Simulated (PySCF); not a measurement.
O$_{3}$ (ozone)

```xyz
3

O    -1.0464   -0.2436   -0.0040
O    -0.0050    0.4182   -0.0234
O     1.0743   -0.1797    0.0022
```

Geometry: PBE0-D3(BJ)/def2-SVP.

These are results of CAM-B3LYP/def2-SVPD, SCF density, gas phase in PySCF 2.14.0, not measurements.

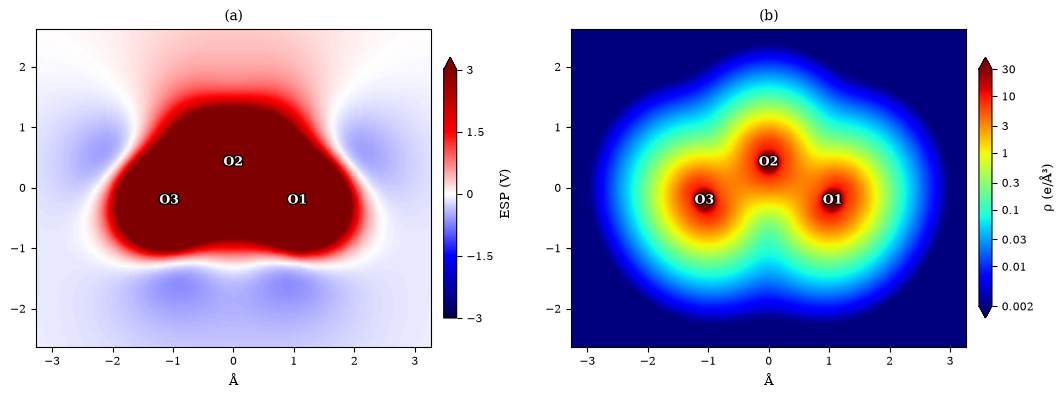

Figure 1. (a) molecular electrostatic potential; (b) electron density on the molecular plane.

**Read the bonding off the picture.**

The section cuts through O sites. O–O (1.23 Å): ρ at the midpoint is about 3.4 e/Å³. In this plane, outside the dense part of the molecule, the potential is most negative (−0.7 V) near O1 and O3.

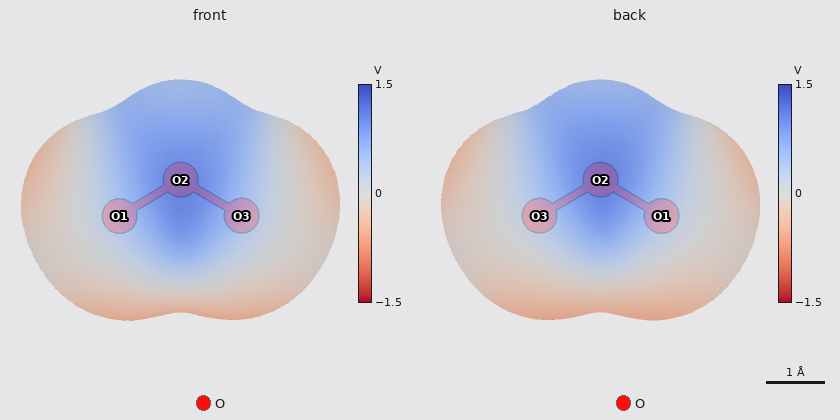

Figure 2. The molecular electrostatic potential painted on the density surface at 0.001 e/bohr³, seen from the front and from behind; the colour scale runs from red (negative) to blue (positive).

**Where is the surface potential most negative and most positive?**

The most negative region (about −0.5 V, or −12 kcal/mol for a unit charge) lies over O1 and O3, the most positive (about +1.1 V, or +25 kcal/mol for a unit charge) over O2.

**How polar is the molecule by this calculation?**

Its dipole moment is 0.69 D.

Time and hardware: the TDDFT CAM-B3LYP/def2-SVPD run behind this (3 atoms in its input) took 9.4 s of wall time on one thread of Arm Neoverse V1, with a peak memory of 0.3 GiB. The host was shared with other jobs.
